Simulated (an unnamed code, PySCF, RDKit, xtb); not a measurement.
# Solving CH5NOS, step by step, part 2 of 2

Given the formula CH5NOS and nothing else, which arrangement of the atoms is the most stable in the gas at 600 K, and what are its properties?

xtb, the unnamed code and PySCF; isolated molecules. The steps go on from the part before.

## 11. Free energies and the winner

Energies in kcal/mol from c052a; G adds the thermal terms to the CCSD(T)/def2-TZVP energy. The columns left of the relaxed level are at the tight-binding geometries.

| label | SMILES | spin | GFN2-xTB | HF/STO-3G | r2SCAN-D4/def2-SVP | r2SCAN-D4/def2-SVP, relaxed | HF/def2-TZVP | MP2/def2-TZVP | CCSD(T)/def2-TZVP | G | share at equilibrium | T1 |
| --- | --- | --- | --- | --- | --- | --- | --- | --- | --- | --- | --- | --- |
| c052a | N[C@H](O)S | singlet | 0.0 | 0.0 | 0.0 | 0.0 | 0.0 | 0.0 | 0.0 | 0.0 | 100.0 % | 0.011 |
| c025a | NSCO | singlet | 8.2 | 0.3 | 12.4 | 12.8 | 12.2 | 10.6 | 10.3 | 11.2 | < 0.1 % | 0.012 |
| c220a | OCNS | singlet | 2.8 | 3.5 | 13.7 | 13.9 | 11.4 | 12.9 | 12.1 | 12.0 | < 0.1 % | 0.011 |

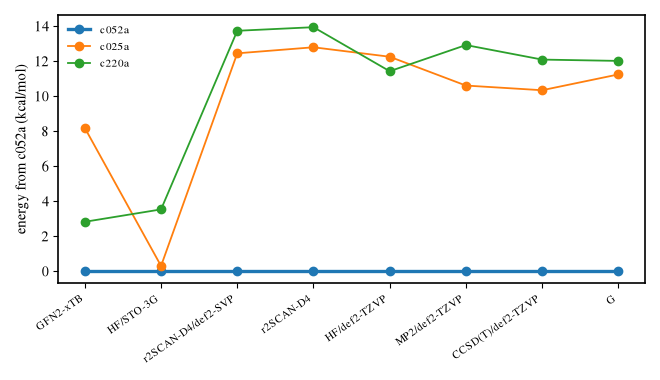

The finalists at each level, measured from c052a.

Lowest found: c052a, `N[C@H](O)S`, a singlet of point group C1. Bond lengths: C1–N2 1.439 Å, C1–O3 1.383 Å, C1–S4 1.869 Å, N2–H5 1.020 Å, N2–H6 1.021 Å, C1–H7 1.108 Å, O3–H8 0.972 Å, S4–H9 1.351 Å. Some angles: N2–C1–O3 109.9°, N2–C1–S4 104.9°, O3–C1–S4 114.0°, C1–N2–H5 111.6°, C1–N2–H6 109.1°, N2–C1–H7 116.3°, O3–C1–H7 105.2°, S4–C1–H7 106.7°, C1–O3–H8 105.8°, C1–S4–H9 94.5°.

```xyz
9

C     1.7977   -0.5581    1.0186
N     1.2130    0.5905    1.6587
O     0.8019   -1.3768    0.5176
S     2.8487   -1.3618    2.3385
H     1.9256    1.1995    2.0597
H     0.6867    1.1265    0.9677
H     2.4662   -0.3536    0.1592
H     0.1941   -1.5378    1.2586
H     3.4579   -2.2134    1.4854
```

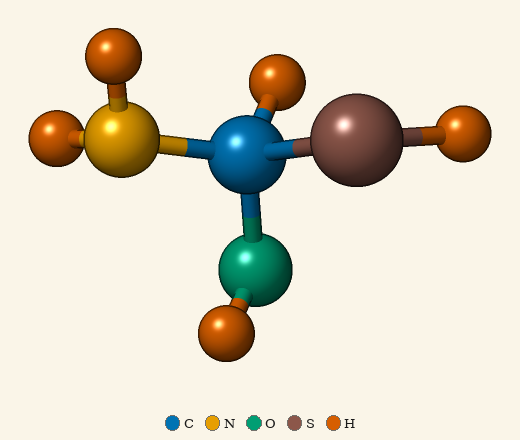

The lowest structure found, seen from a chosen angle (carbon blue, nitrogen amber, oxygen teal, sulfur brown, hydrogen orange).

## 12. Density, orbitals and dipole (PBE0/def2-TZVPD)

input.yaml reads:

```yaml
crystal:
  periodic: [false, false, false]
  atoms:
    - {symbol: C, position_ang: [1.797704, -0.558069, 1.018611]}
    - {symbol: N, position_ang: [1.213013, 0.590518, 1.658705]}
    - {symbol: O, position_ang: [0.801892, -1.376820, 0.517593]}
    - {symbol: S, position_ang: [2.848721, -1.361833, 2.338511]}
    - {symbol: H, position_ang: [1.925603, 1.199545, 2.059674]}
    - {symbol: H, position_ang: [0.686725, 1.126482, 0.967662]}
    - {symbol: H, position_ang: [2.466194, -0.353596, 0.159166]}
    - {symbol: H, position_ang: [0.194054, -1.537830, 1.258611]}
    - {symbol: H, position_ang: [3.457852, -2.213433, 1.485355]}
basis:
  gaussian:
    orbitals: def2-TZVPD
hamiltonian:
  xc: pbe0
output:
  forces: true
  orbitals: {seedname: orbitals}
```

Command:

```bash
$ dft run input.yaml --threads 2 --pin off --max-ram 4350MiB --events-out events.jsonl --progress --plain --runs-dir runs
```

What it wrote, shortened:

```text
Warning: RAYON_NUM_THREADS=2 ignored (pool sized by the plan → 2); use --threads N
Functional definition: PBE0
  name "PBE0"
[...]
1107 factors; their error is unknown
[...]
mean field -15484.17755085 eV, -569.0330294410 hartree, gradient 1.8e-5 eV, S^2 0.000000; 0 other end points of the search recorded, 0 dependent functions left out
[...]
reference -15484.17759698 eV, -569.0330311367 hartree; 21, 21 occupied and 184, 184 virtual orbitals, 1107 factors
[...]
Atom 4 at     1.925603     1.199545     2.059674 Å, force    -0.197447    -0.194192    -0.104078 eV/Å
Atom 5 at     0.686725     1.126482     0.967662 Å, force     0.114777    -0.142898     0.215936 eV/Å
Atom 6 at     2.466194    -0.353596     0.159166 Å, force    -0.246555    -0.023171     0.340584 eV/Å
Atom 7 at     0.194054    -1.537830     1.258611 Å, force     0.102637    -0.023826    -0.276061 eV/Å
Atom 8 at     3.457852    -2.213433     1.485355 Å, force    -0.087810     0.136105     0.156432 eV/Å
Dipole moment:     0.015900     0.287694    -0.168699 e Å
```

Wall time 4.2 s (2 threads of Arm Neoverse V2, shared host).

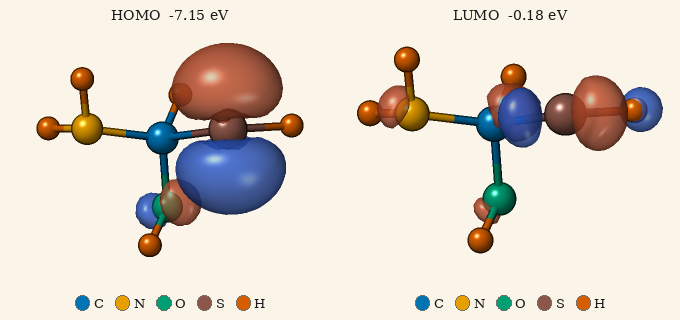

Frontier orbitals of this run, surfaces at ±0.2 Å^-3/2.

## 13. Frequencies after a tight-binding relaxation (GFN2-xTB)

start.xyz reads:

```xyz
9
c052a
C      1.797704    -0.558069     1.018611
N      1.213013     0.590518     1.658705
O      0.801892    -1.376820     0.517593
S      2.848721    -1.361833     2.338511
H      1.925603     1.199545     2.059674
H      0.686725     1.126482     0.967662
H      2.466194    -0.353596     0.159166
H      0.194054    -1.537830     1.258611
H      3.457852    -2.213433     1.485355
```

Command:

```bash
$ xtb start.xyz --gfn 2 --ohess tight
```

What it wrote, shortened:

```text
[...]
         ::                     SUMMARY                     ::
         :::::::::::::::::::::::::::::::::::::::::::::::::::::
         :: total energy             -14.903261918863 Eh    ::
         :: gradient norm              0.000715222576 Eh/a0 ::
         :: HOMO-LUMO gap              4.467894500961 eV    ::
         ::.................................................::
         :: SCC energy               -15.008561771226 Eh    ::
         :: -> isotropic ES            0.038256536884 Eh    ::
         :: -> anisotropic ES         -0.000667194728 Eh    ::
         :: -> anisotropic XC          0.006933803744 Eh    ::
         :: -> dispersion             -0.004320490437 Eh    ::
         :: repulsion energy           0.105299852363 Eh    ::
         :: add. restraining           0.000000000000 Eh    ::
         :: total charge               0.000000000000 e     ::
         :::::::::::::::::::::::::::::::::::::::::::::::::::::
[...]
          | TOTAL ENERGY              -14.903261918863 Eh   |
          | TOTAL ENTHALPY            -14.831692437027 Eh   |
          | TOTAL FREE ENERGY         -14.866736575581 Eh   |
          | GRADIENT NORM               0.000715223287 Eh/α |
[...]
```

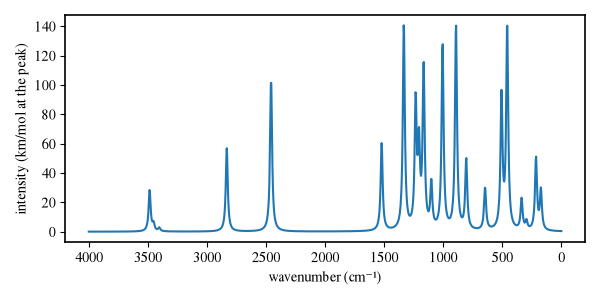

Harmonic infrared spectrum, unscaled, lines broadened by 10 cm⁻¹.

## 14. Electronic excitations (TD-CAM-B3LYP/def2-SVPD)

An in-house driver calls PySCF's response routines at TD-CAM-B3LYP/def2-SVPD; it has no typed input.

What it wrote:

```text
coarse grid: 7960 points
cycle   1  E = -568.8250319784  dE =  4.109e-01  |g| = 6.621e-01  |ddm| = 3.731e+00
cycle   2  E = -568.8007741971  dE =  2.426e-02  |g| = 8.010e-01  |ddm| = 1.976e+00
cycle   3  E = -568.9175548202  dE = -1.168e-01  |g| = 6.238e-02  |ddm| = 8.526e-01
cycle   4  E = -568.9182523717  dE = -6.976e-04  |g| = 3.059e-02  |ddm| = 1.143e-01
cycle   5  E = -568.9184632549  dE = -2.109e-04  |g| = 8.044e-03  |ddm| = 8.224e-02
cycle   6  E = -568.9184786348  dE = -1.538e-05  |g| = 1.966e-03  |ddm| = 1.296e-02
cycle   7  E = -568.9184799272  dE = -1.292e-06  |g| = 4.096e-04  |ddm| = 8.423e-03
final grid: 72016 points
cycle   8  E = -568.9837754483  dE = -1.926e-05  |g| = 2.216e-03  |ddm| = 3.079e-02
cycle   9  E = -568.9837754026  dE =  4.570e-08  |g| = 2.400e-03  |ddm| = 1.047e-02
cycle  10  E = -568.9837766350  dE = -1.232e-06  |g| = 2.089e-04  |ddm| = 4.433e-03
cycle  11  E = -568.9837766439  dE = -8.884e-09  |g| = 1.383e-04  |ddm| = 6.387e-04
cycle  12  E = -568.9837766476  dE = -3.749e-09  |g| = 2.853e-05  |ddm| = 1.874e-04
cycle  13  E = -568.9837766479  dE = -2.226e-10  |g| = 6.340e-06  |ddm| = 5.262e-05
converged SCF energy = -568.9837766479

Static polarisability (au): isotropic 50.821, principal 44.922 48.614 58.928

Singlet excitations
state   eV       nm        f      main configurations
  1   5.5337    224.1   0.00404   H->L 0.69, H->L+1 0.10, H->L+4 0.09
  2   6.4688    191.7   0.03768   H->L+1 0.82, H->L 0.12
  3   6.6841    185.5   0.01531   H-1->L 0.88
  4   7.3694    168.2   0.02871   H->L+2 0.51, H-2->L 0.13
  5   7.4504    166.4   0.05945   H->L+3 0.44, H-1->L+3 0.17, H-1->L+1 0.11
  6   7.5939    163.3   0.00081   H->L+2 0.30, H->L+4 0.25, H-2->L 0.11
  7   7.6611    161.8   0.03727   H-1->L+1 0.39, H-2->L 0.28, H->L+3 0.09
  8   7.8388    158.2   0.00397   H->L+4 0.40, H-1->L+2 0.18, H->L+3 0.13

Triplet excitations (Tamm-Dancoff, eV): 5.0628 6.0206 6.2132
```

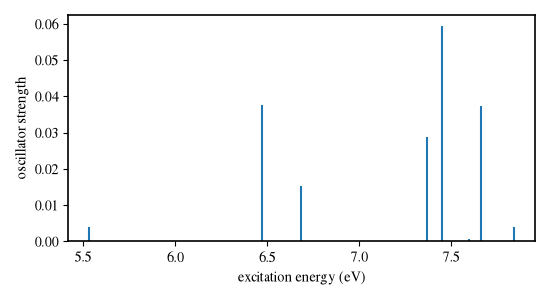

Vertical excitations as sticks.

The roots found:

| excited state | energy (eV) | strength |
| --- | --- | --- |
| 1 | 5.534 | 0.0040 |
| 2 | 6.469 | 0.0377 |
| 3 | 6.684 | 0.0153 |
| 4 | 7.369 | 0.0287 |
| 5 | 7.450 | 0.0595 |
| 6 | 7.594 | 0.0008 |
| 7 | 7.661 | 0.0373 |
| 8 | 7.839 | 0.0040 |

## 15. NMR shieldings (GIAO PBE0/pcSseg-1)

An in-house driver calls PySCF's response routines at GIAO PBE0/pcSseg-1; it has no typed input.

What it wrote:

```text
coarse grid: 7960 points
cycle   1  E = -568.7942677846  dE =  4.172e-01  |g| = 6.550e-01  |ddm| = 2.571e+00
cycle   2  E = -568.7303197754  dE =  6.395e-02  |g| = 9.039e-01  |ddm| = 9.705e-01
cycle   3  E = -568.8751955351  dE = -1.449e-01  |g| = 7.324e-02  |ddm| = 5.805e-01
cycle   4  E = -568.8761943659  dE = -9.988e-04  |g| = 3.404e-02  |ddm| = 9.803e-02
cycle   5  E = -568.8764201332  dE = -2.258e-04  |g| = 7.526e-03  |ddm| = 3.131e-02
cycle   6  E = -568.8764308463  dE = -1.071e-05  |g| = 2.432e-03  |ddm| = 7.572e-03
cycle   7  E = -568.8764319764  dE = -1.130e-06  |g| = 2.243e-04  |ddm| = 2.182e-03
final grid: 72016 points
cycle   8  E = -568.9090356851  dE = -1.581e-05  |g| = 9.168e-03  |ddm| = 1.769e-02
cycle   9  E = -568.9090185650  dE =  1.712e-05  |g| = 1.309e-02  |ddm| = 1.472e-02
cycle  10  E = -568.9090519408  dE = -3.338e-05  |g| = 6.619e-04  |ddm| = 8.881e-03
cycle  11  E = -568.9090520287  dE = -8.789e-08  |g| = 1.662e-04  |ddm| = 7.782e-04
cycle  12  E = -568.9090520341  dE = -5.324e-09  |g| = 6.817e-05  |ddm| = 2.241e-04
cycle  13  E = -568.9090520351  dE = -1.065e-09  |g| = 1.156e-05  |ddm| = 7.234e-05
cycle  14  E = -568.9090520352  dE = -3.081e-11  |g| = 2.069e-06  |ddm| = 1.277e-05
converged SCF energy = -568.9090520352

GIAO shielding tensors (ppm)
atom      isotropic    diamagn.    paramagn.     s11        s22        s33       span
  0 C       93.919     235.795    -141.875     60.361    103.357    118.040     57.679
  1 N      196.871     317.278    -120.407    144.504    203.651    242.458     97.954
  2 O      211.229     391.966    -180.737    183.353    203.757    246.576     63.222
  3 S      470.889    1052.514    -581.625    211.598    432.486    768.582    556.985
  4 H       29.693      29.953      -0.260     22.642     28.283     38.153     15.510
  5 H       30.134      32.980      -2.847     24.117     26.537     39.747     15.629
  6 H       25.246      28.541      -3.295     22.157     24.096     29.485      7.328
  7 H       29.925      31.932      -2.007     24.113     27.947     37.714     13.601
  8 H       28.746      27.337       1.409     22.985     26.422     36.832     13.847
```

Isotropic shieldings, averaged over atoms that the bond graph makes equivalent (absolute, not shifts):

| atoms | shielding (ppm) |
| --- | --- |
| C1 | 93.9 |
| N2 | 196.9 |
| O3 | 211.2 |
| S4 | 470.9 |
| H5, H6 | 29.91 |
| H7 | 25.25 |
| H8 | 29.92 |
| H9 | 28.75 |

## 16. The cation at the same geometry (PBE0/def2-TZVPD)

input.yaml, as its differences from that of step 12:

```diff
@@ -13,8 +13,5 @@
 basis:
-  gaussian:
-    orbitals: def2-TZVPD
-hamiltonian:
-  xc: pbe0
-output:
-  forces: true
-  orbitals: {seedname: orbitals}
+  gaussian: {orbitals: def2-TZVPD}
+total_charge: 1
+magnetization: {spin_polarized: true, initial_magnetization: 1}
+hamiltonian: {xc: pbe0}
```

Command:

```bash
$ dft run input.yaml --threads 2 --pin off --max-ram 4350MiB --events-out events.jsonl --progress --plain --runs-dir runs
```

What it wrote, shortened:

```text
Warning: RAYON_NUM_THREADS=2 ignored (pool sized by the plan → 2); use --threads N
[... 2 set-up lines as earlier in the session ...]
[...]
1107 factors; their error is unknown
[...]
mean field -15474.72346447 eV, -568.6855981750 hartree, gradient 7.2e-6 eV, S^2 0.756495; 5 other end points of the search recorded, 0 dependent functions left out
reference -15474.72349947 eV, -568.6855994612 hartree; 21, 20 occupied and 184, 185 virtual orbitals, 1107 factors
Total energy: -15474.72349947 eV, -568.6855994612 hartree
```

It took 19 s on 2 threads of Arm Neoverse V2, shared host; peak memory 0.77 GiB.

Difference from the parent: 9.45 eV.

## 17. The anion at the same geometry (PBE0/def2-TZVPD)

input.yaml, as its differences from that of step 16:

```diff
@@ -14,3 +14,4 @@
   gaussian: {orbitals: def2-TZVPD}
-total_charge: 1
+total_charge: -1
+scf: {lower_state_search: off}
 magnetization: {spin_polarized: true, initial_magnetization: 1}
```

Command:

```bash
$ dft run input.yaml --threads 2 --pin off --max-ram 4350MiB --events-out events.jsonl --progress --plain --runs-dir runs
```

What it wrote, shortened:

```text
Warning: RAYON_NUM_THREADS=2 ignored (pool sized by the plan → 2); use --threads N
[... 2 set-up lines as earlier in the session ...]
[...]
1107 factors; their error is unknown
[...]
a density is far from that of the atoms, so the factors are made again for it
1457 factors; integrals over basis functions are off by at most 8.3e-4 eV
[...]
mean field -15483.20704696 eV, -568.9973640813 hartree, gradient 4.0e-6 eV, S^2 0.750462; 0 other end points of the search recorded, 0 dependent functions left out
reference -15483.20707890 eV, -568.9973652549 hartree; 22, 21 occupied and 183, 184 virtual orbitals, 1457 factors
Total energy: -15483.20707890 eV, -568.9973652549 hartree
Checks for a lower state left out: stability, starts, cluster_reference, orbital_swaps, neighbouring_geometries, increment
```

Wall time 11 s (2 threads of Arm Neoverse V2, shared host); peak memory 0.57 GiB.

Parent less the species with the added electron: -0.97 eV. The extra electron isn't bound at this geometry, so the number measures the basis, not the molecule.

## 18. The triplet at the same geometry (PBE0/def2-TZVPD)

input.yaml reads:

```yaml
crystal:
  periodic: [false, false, false]
  atoms:
    - symbol: C
      position_ang: [1.797704, -0.558069, 1.018611]
    - symbol: N
      position_ang: [1.213013, 0.590518, 1.658705]
    - symbol: O
      position_ang: [0.801892, -1.376820, 0.517593]
    - symbol: S
      position_ang: [2.848721, -1.361833, 2.338511]
    - symbol: H
      position_ang: [1.925603, 1.199545, 2.059674]
    - symbol: H
      position_ang: [0.686725, 1.126482, 0.967662]
    - symbol: H
      position_ang: [2.466194, -0.353596, 0.159166]
    - symbol: H
      position_ang: [0.194054, -1.537830, 1.258611]
    - symbol: H
      position_ang: [3.457852, -2.213433, 1.485355]
basis:
  gaussian:
    orbitals: def2-TZVPD
hamiltonian:
  xc: pbe0
magnetization:
  spin_polarized: true
  initial_magnetization: 2
```

Command:

```bash
$ dft run input.yaml --threads 2 --pin off --max-ram 4350MiB --events-out events.jsonl --progress --plain --runs-dir runs
```

What it wrote, shortened:

```text
Warning: RAYON_NUM_THREADS=2 ignored (pool sized by the plan → 2); use --threads N
[... 2 set-up lines as earlier in the session ...]
[...]
1107 factors; their error is unknown
[...]
mean field -15479.24450992 eV, -568.8517435307 hartree, gradient 2.3e-5 eV, S^2 2.006795; 4 other end points of the search recorded, 0 dependent functions left out
reference -15479.24456390 eV, -568.8517455145 hartree; 22, 20 occupied and 183, 185 virtual orbitals, 1107 factors
Total energy: -15479.24456390 eV, -568.8517455145 hartree
```

It took 11 s on 2 threads of Arm Neoverse V2, shared host; peak memory 0.56 GiB.

It lies 4.93 eV above the singlet.

## 19. Stability of the closed-shell solution (PBE0/def2-SVP)

input.py reads:

```python
# N[C@H](O)S
from pyscf import gto, dft

system = gto.M(
    atom=[
    ('C', (1.797704, -0.558069, 1.018611)),
    ('N', (1.213013, 0.590518, 1.658705)),
    ('O', (0.801892, -1.376820, 0.517593)),
    ('S', (2.848721, -1.361833, 2.338511)),
    ('H', (1.925603, 1.199545, 2.059674)),
    ('H', (0.686725, 1.126482, 0.967662)),
    ('H', (2.466194, -0.353596, 0.159166)),
    ('H', (0.194054, -1.537830, 1.258611)),
    ('H', (3.457852, -2.213433, 1.485355)),
],
    charge=0,
    max_memory=3100,
    spin=0,
    verbose=3,
    basis='def2-svp',
)

calc0 = dft.RKS(system, xc='pbe0')
calc0 = calc0.density_fit(auxbasis='def2-universal-jkfit')
calc0.grids.level = 3
calc0.max_cycle = 100
calc0.kernel()
if not calc0.converged:
    calc0 = calc0.newton().run(calc0.mo_coeff, calc0.mo_occ)

e_tot = calc0.e_tot
print(f'total energy: {e_tot:.8f} hartree')
mo_i, mo_e, stable_i, stable_e = calc0.stability(internal=True, external=True, return_status=True)
print('stable: internal', stable_i, 'external', stable_e)
```

Command:

```bash
$ OMP_NUM_THREADS=2 python input.py
```

What it wrote:

```text
converged SCF energy = -568.690694831443
total energy: -568.69069483 hartree
<class 'pyscf.df.df_jk.DFRKS'> wavefunction is stable in the internal stability analysis
<class 'pyscf.df.df_jk.DFRKS'> wavefunction is stable in the real -> complex stability analysis
<class 'pyscf.df.df_jk.DFRKS'> wavefunction is stable in the RHF/RKS -> UHF/UKS stability analysis
stable: internal True external True
```

## 20. Summary of results

What follows sums up all 2 parts.

| quantity | value |
| --- | --- |
| lowest structure found | N[C@H](O)S, singlet, C1 |
| next finalist | NSCO, singlet, 11.2 kcal/mol higher in G |
| share at equilibrium, among the finalists | 100.0 % |
| funnel | 92 starts, 84 minima at GFN2-xTB, 20 screening runs, 6 relaxed, 3 ranked |
| harmonic wavenumbers, lowest and highest (r2SCAN-D4/def2-SVP) | 248 and 3747 cm⁻¹ |
| rotational constants, same geometry | 0.3113, 0.1516, 0.1106 cm⁻¹ |
| dipole moment (PBE0/def2-TZVPD) | 1.60 D |
| HOMO energy (PBE0/def2-TZVPD) | -7.15 eV |
| LUMO energy (PBE0/def2-TZVPD) | -0.18 eV |
| HOMO–LUMO gap (PBE0/def2-TZVPD) | 6.97 eV |
| lowest excitation (TD-CAM-B3LYP/def2-SVPD) | 5.53 eV (f = 0.004) |
| strongest of the states computed, same level | 7.45 eV (f = 0.059) |
| lowest triplet excitation, same level, Tamm-Dancoff | 5.06 eV |
| vertical ionisation energy | 9.45 eV |
| vertical electron affinity | -0.97 eV (unbound: the value depends on the basis) |
| vertical triplet less singlet | +4.93 eV |

What this shows: The lowest structure found is `N[C@H](O)S`. The margin of 11.2 kcal/mol over the next finalist is beyond the usual error of the last level; it says nothing of structures that weren't ranked. GFN2-xTB, HF/STO-3G, r2SCAN-D4/def2-SVP, r2SCAN-D4/def2-SVP, relaxed, HF/def2-TZVP and MP2/def2-TZVP already put its bonding pattern lowest among the structures in one piece. 7 minima inside the window were never screened. A loose complex, S.[H]/N=C/O, lay -2.1 kcal/mol from the best structure in one piece at the screening level; it was neither relaxed nor ranked, and may be the true minimum. The search is not exhaustive (a finite list of starts, one conformer a finalist), so a lower isomer can't be ruled out. Patterns outside the rules of the enumeration were met only by chance. The lowest isomer need not be the one that is made and kept in a bottle, which depends on barriers.
